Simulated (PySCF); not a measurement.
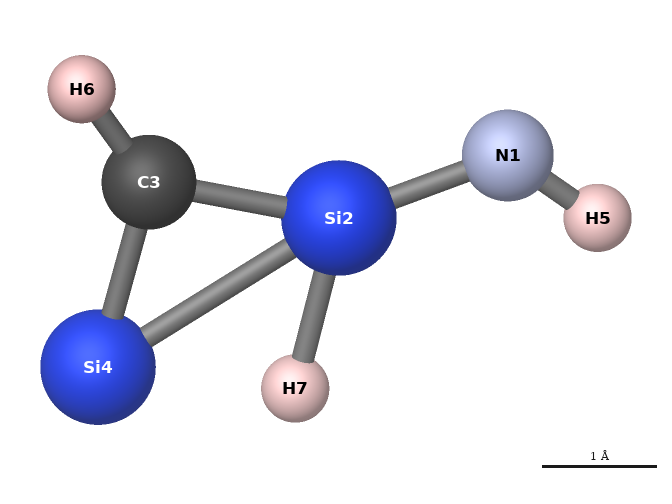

The view is orthographic, and the bar gives the scale. The computed structure is the end point of a PBE0-D4/def2-TZVP optimisation. No frequency run is at hand to confirm it as a minimum.

Write Cartesian coordinates in Å in the frame of the picture: x to the right, y up, z towards the viewer, origin at the mean of the atomic positions.

```xyz
7
CH3NSi2
N    1.87   0.67   0.01
Si   0.38   0.12  -0.01
C   -1.29   0.43   0.32
Si  -1.74  -1.20  -0.22
H    2.66   0.12  -0.29
H   -1.88   1.25   0.70
H    0.00  -1.39  -0.51
```

Run time: the PBE0-D4/def2-TZVP run behind this (7 atoms in its input) took 2 min of wall time on 2 threads of virtual AMD Turin. The host was shared with other jobs.
